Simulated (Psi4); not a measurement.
# MgCl2 (SMILES [Cl][Mg][Cl]): B2PLYP/cc-pVTZ (density fitting for correlation)

Aim: the vertical singlet–triplet gap of MgCl2 at B2PLYP/cc-pVTZ (density fitting for correlation), from 2 runs. 

The results are computed with Psi4 1.11.

9 further runs of the same task are left out: 8 that didn't finish, 1 set aside as unsound or not needed. Runs told in other sessions of the task aren't counted.

**1. The system as given**

MgCl2 has 3 atoms, charge 0, and is taken as a singlet. SMILES: `[Cl][Mg][Cl]`. The shape is that of a PBE0-D4/def2-TZVP optimisation.

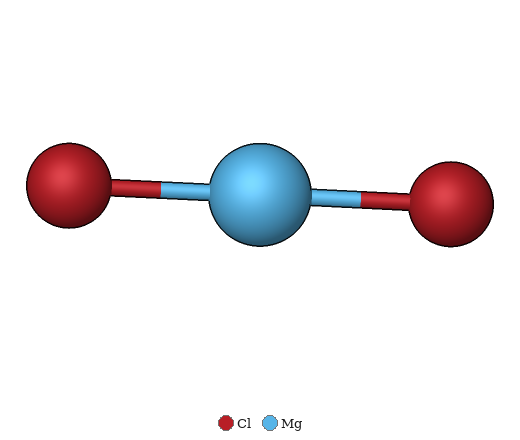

The structure, seen from a chosen angle (chlorine red, magnesium blue).

**2. The energy at B2PLYP/cc-pVTZ (density fitting for correlation)**

The input, input.inp:

```
memory 1.6 GB

molecule {
  0 1
  Cl     0.87721087     3.86033253     0.88665950
  Mg    -0.00963760    -0.04006219    -0.00888171
  Cl    -0.88836025    -3.94272459    -0.90253320
  units au
  symmetry c1
}

set basis cc-pVTZ
set puream true
set e_convergence 1e-09
set d_convergence 1e-08
set scf_type pk
set dft_radial_points 99
set dft_spherical_points 590
set num_frozen_docc 11

energy("b2plyp")
print_variables()
```

Started as:

```sh
psi4 -i input.inp -o input.out -n 1
```

input.out:

```text
[...]
  Running in c1 symmetry.
[...]
  Nuclear repulsion =  134.789972198390871
[...]
  Multiplicity = 1
[...]
  Nalpha       = 23
  Nbeta        = 23
[...]
    Number of basis functions: 102
[...]
   @RKS iter   1: -1120.09895126361062   -5.01567e-01   3.96881e-03 ADIIS/DIIS
[...]
   @RKS iter   8: -1120.18008103549687   -3.99496e-10   7.96329e-09 DIIS
[...]
    Orbital Energies [Eh]
    ---------------------
    Doubly Occupied:
       1A   -102.898879     2A   -102.898878     3A    -47.821404
       4A     -9.888899     5A     -9.888897     6A     -7.526175
       7A     -7.526173     8A     -7.524618     9A     -7.524618
      10A     -7.524616    11A     -7.524616    12A     -3.449451
      13A     -2.102487    14A     -2.102487    15A     -2.098734
      16A     -0.900402    17A     -0.896497    18A     -0.429582
      19A     -0.402402    20A     -0.378232    21A     -0.378232
      22A     -0.373486    23A     -0.373486
[...]
  @RKS Final Energy: -1120.18008103549687
   => Energetics <=
    Nuclear Repulsion Energy =            134.7899721983908705
    One-Electron Energy =               -1820.1997225385007368
    Two-Electron Energy =                 600.0855597237826942
    DFT Exchange-Correlation Energy =     -34.8558904191695902
    Empirical Dispersion Energy =           0.0000000000000000
    VV10 Nonlocal Energy =                  0.0000000000000000
    Total Energy =                      -1120.1800810354966416
[...]
 Multipole Moments:
 ------------------------------------------------------------------------------------
     Multipole            Electronic (a.u.)      Nuclear  (a.u.)        Total (a.u.)
 ------------------------------------------------------------------------------------
 L = 1.  Multiply by 2.5417464519 to convert [e a0] to [Debye]
 Dipole X            :         -0.0033746           -0.0010543           -0.0044288
 Dipole Y            :          0.0009284            0.0002905            0.0012189
 Dipole Z            :          0.0000000           -0.0000000            0.0000000
 Magnitude           :                                                    0.0045935
[...]
```

Wall time 50 s (1 thread of Intel Xeon Platinum 8259CL at 2.50GHz (Skylake/Cascade Lake), shared host); peak memory 0.99 GiB.

**3. The triplet at the same level**

The input, cl2mg.in:

```
memory 1600 MB

molecule {
  0 3
  Cl     0.464200     2.042800     0.469200
  Mg    -0.005100    -0.021200    -0.004700
  Cl    -0.470100    -2.086400    -0.477600
  units angstrom
  symmetry c1
  no_reorient
  no_com
}

set globals {
  reference uks
  puream true
  e_convergence 1e-09
  d_convergence 1e-08
  scf_type pk
  dft_radial_points 99
  dft_spherical_points 590
  num_frozen_docc 11
  maxiter 100
}

result, w = energy('b2plyp/cc-pVTZ', return_wfn=True)
print_variables()
```

Started as:

```sh
psi4 -n 1 cl2mg.in cl2mg.out
```

cl2mg.out:

```text
[...]
  Running in c1 symmetry.
[...]
  Nuclear repulsion =  134.789972260896889
[...]
  Multiplicity = 3
[...]
  Nalpha       = 24
  Nbeta        = 22
[...]
    Number of basis functions: 102
[...]
   @UKS iter   1: -1119.92208507703413   -3.24701e-01   2.77900e-03 DIIS/ADIIS
[...]
   @UKS iter  14: -1119.95896667204829   -2.56932e-11   5.57091e-09 DIIS
[...]
   @S^2 Observed:                2.012412440E+00
[...]
    Orbital Energies [Eh]
    ---------------------
    Alpha Occupied:
       1A   -102.964162     2A   -102.964152     3A    -47.787960
       4A     -9.953972     5A     -9.953962     6A     -7.598953
       7A     -7.598942     8A     -7.588369     9A     -7.588360
      10A     -7.586486    11A     -7.586476    12A     -3.418644
      13A     -2.069523    14A     -2.067670    15A     -2.067536
      16A     -0.970791    17A     -0.967758    18A     -0.476541
      19A     -0.458070    20A     -0.455308    21A     -0.455219
      22A     -0.425998    23A     -0.422395    24A     -0.154711
    Alpha Virtual:
      25A     -0.006950    26A     -0.001488    27A      0.046294
[...]
  @UKS Final Energy: -1119.95896667204829
   => Energetics <=
    Nuclear Repulsion Energy =            134.7899722608968887
    One-Electron Energy =               -1818.4823538580276363
    Two-Electron Energy =                 598.5336999331875631
    DFT Exchange-Correlation Energy =     -34.8002850081049502
    Empirical Dispersion Energy =           0.0000000000000000
    VV10 Nonlocal Energy =                  0.0000000000000000
    Total Energy =                      -1119.9589666720482910
  UHF NO Occupations:
  HONO-2 :   22  A 1.9954276
  HONO-1 :   23  A 1.0000000
[...]
 Multipole Moments:
 ------------------------------------------------------------------------------------
     Multipole            Electronic (a.u.)      Nuclear  (a.u.)        Total (a.u.)
 ------------------------------------------------------------------------------------
 L = 1.  Multiply by 2.5417464519 to convert [e a0] to [Debye]
 Dipole X            :          0.3104156           -0.3051908            0.0052248
 Dipole Y            :          1.8800661           -1.8814113           -0.0013453
 Dipole Z            :          0.3776673           -0.3764334            0.0012338
 Magnitude           :                                                    0.0055345
[...]
```

Run time: 59 s. Hardware: 1 thread of Intel Xeon Platinum 8259CL at 2.50GHz (Skylake/Cascade Lake), shared host; peak memory 0.99 GiB.

**4. Results**

Level: B2PLYP/cc-pVTZ (density fitting for correlation), 11 core orbitals frozen.

| quantity | value |
| --- | --- |
| singlet: total energy | -1120.31995 Eh |
| singlet: HOMO energy (SCF part's orbitals) | -10.16 eV |
| singlet: LUMO energy (SCF part's orbitals) | -0.95 eV |
| singlet: HOMO–LUMO gap (SCF part's orbitals) | 9.21 eV |
| triplet: total energy | -1120.10245 Eh |
| triplet: HOMO energy (SCF part's orbitals) (highest over α and β) | -4.21 eV |
| triplet: ⟨S²⟩ | 2.012 |
| vertical energy of the triplet above the singlet | 5.918 eV |

**Reading.** At this shape the triplet lies 5.92 eV (136 kcal/mol) above the singlet.
